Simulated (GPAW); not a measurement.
# 1T-NiS2 monolayer: dipole along the normal against field, fitted and tested on a withheld row

System: 1T-NiS2 monolayer, 2 S and 1 Ni in the cell. Cell as run: a = 3.353, b = 3.353, c = 20.353 Å, angles 90.0, 90.0, 120.0°, 3 atoms. From the study “Screening of a field by 1T-NiS2 monolayer”.

Method: GPAW, PAW setups; layer in a repeated cell with vacuum, relaxation of atoms and in-plane cell; induced dipole against applied field (GPAW 26.7.0). Settings shared by all rows: cutoff 400 eV. The levels nearest the Fermi level on the mesh lie 0.619 eV apart, so the slab is gapped there: the smearing puts the Fermi level inside the gap, and from either face the ionisation energy is the work function plus 0.28 eV. Both are Kohn-Sham levels on the mesh, and semilocal gaps are too small, so the affinity tends to come out too large and the ionisation energy too small. The runs had no spin polarisation, so a magnetic state, which thin layers of d-metal atoms can have, wasn't tested. The layer's cell and atoms come from the relaxation; spin-orbit coupling and temperature are left out.

Results; the value marked ? is withheld:

```
field (V/Å)  dipole along the normal (e·Å)
       -0.2                        -0.0481
       -0.1                        -0.0241
      -0.05                        -0.0120
          0                              ?
       0.05                         0.0120
        0.1                         0.0241
        0.2                         0.0481
        0.3                         0.0722
```

What dipole along the normal should the row at field = 0 V/Å hold? Fit a suitable law to the other rows.

**Law.** In a weak field the induced dipole is proportional to the field, so the points should lie on a straight line whose intercept is the permanent dipole. In symbols, p = c0 + c1 F, with dipole along the normal in e·Å.

**Fit.** Least squares on 7 rows: the means are 0.0428571 for F and 0.0103143 for the value; the sums about the means are Sxx = 0.182143 and Sxy = 0.0438257. So c1 = Sxy/Sxx = 0.240612 and c0 = 0.0103143 − c1 × 0.0428571 = 2.3529e-6.

```csv
field (V/Å),computed,fit,computed − fit
-0.2,-0.0481,-0.04812,0.00002
-0.1,-0.0241,-0.02406,-0.00004
-0.05,-0.0120,-0.01203,0.00003
0.05,0.0120,0.01203,-0.00003
0.1,0.0241,0.02406,0.00004
0.2,0.0481,0.04812,-0.00002
0.3,0.0722,0.07219,0.00001
```

The slope, 0.241 e Å²/V, is the response of the cell; times 14.40 eV Å it is a polarisability volume α of 3.46 Å³. Over the cell's area of 9.737 Å², 4πα/A = 4.47 Å, which in a slab model is d (1 − 1/ε).

**Prediction.** At field = 0 V/Å the law predicts 0.00000 e·Å. The computed value is 0.0004 e·Å, 0.00040 above the prediction. The row lies between fitted rows, so this is an interpolation. The miss is 13 times the rms residual of the fit, 0.00003.

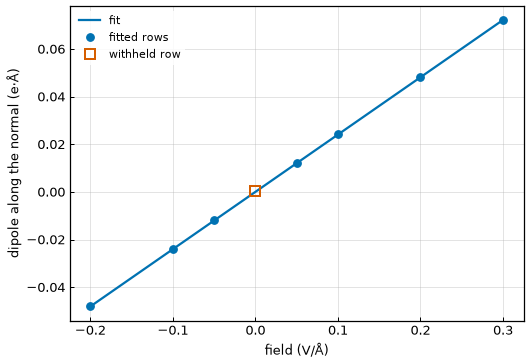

The rows, the fitted law and the withheld row.

Measured cost of this study's runs, whether or not they are used above (GPAW, whole script, PBE, NiS2, 3 atoms, k-mesh 9×9, cutoff 400 eV): 8 runs, 18 to 74 s each, on 1 thread of Arm Neoverse V2, shared host.

[Logs are printed without paths, hosts, clocks, repeated set-up lines and the standing remarks that a program may print on its own settings, such as how far it seeks lower states.]

[Hosts, paths, dates, database ids (printed as entryN), source tags and the programs' standing remarks are cut or masked in the printed files.]
